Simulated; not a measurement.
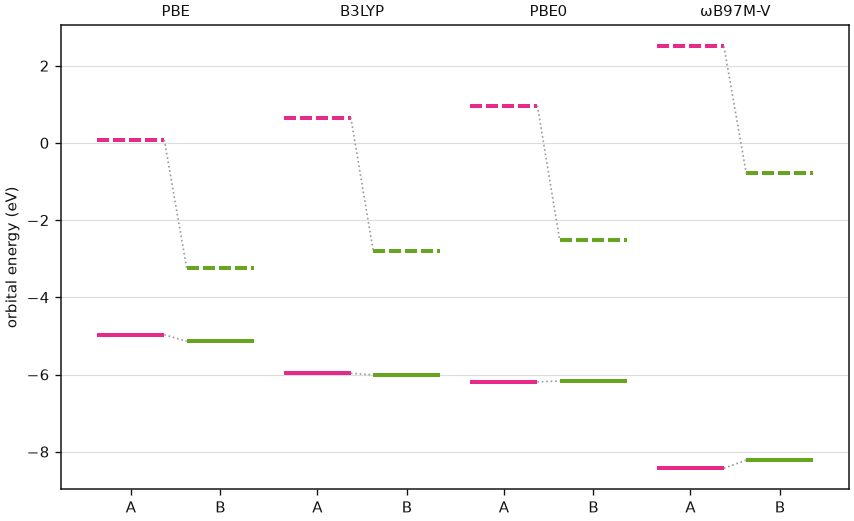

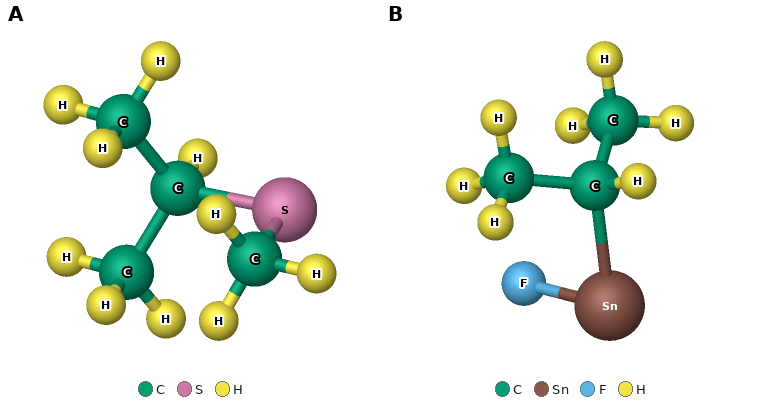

One change: A, C₄H₁₀S (SMILES CSC(C)C), becomes B, C₃H₇FSn (SMILES C[CH](C)[Sn][F]). CH₃S (bound through S) on C is replaced by SnF (bound through Sn). HOMO (solid) and LUMO (dashed) computed in def2-TZVPP at PBE0-D4/def2-TZVP geometries, both minima by their frequencies, gas phase. Empty levels above zero depend strongly on the basis.

### What does the change do to HOMO and LUMO?

PBE: the HOMO falls by 0.17 eV, the LUMO falls by 3.33 eV, and the separation goes from 5.05 to 1.90 eV. B3LYP: the HOMO falls by 0.04 eV, the LUMO falls by 3.46 eV, and the separation goes from 6.63 to 3.21 eV. PBE0: the HOMO rises by 0.02 eV, the LUMO falls by 3.49 eV, and the separation goes from 7.16 to 3.65 eV. ωB97M-V: the HOMO rises by 0.21 eV, the LUMO falls by 3.29 eV, and the separation goes from 10.93 to 7.43 eV.

### Do the functionals agree on the effect?

Not on every direction; the HOMO shift lies between −0.17 and 0.21 eV and the LUMO shift between −3.49 and −3.29 eV, while the separations themselves differ by up to 5.9 eV between functionals.

Note: core potentials past krypton; spin-orbit coupling is left out, and with Sn it can shift these values; one conformer of each flexible molecule.
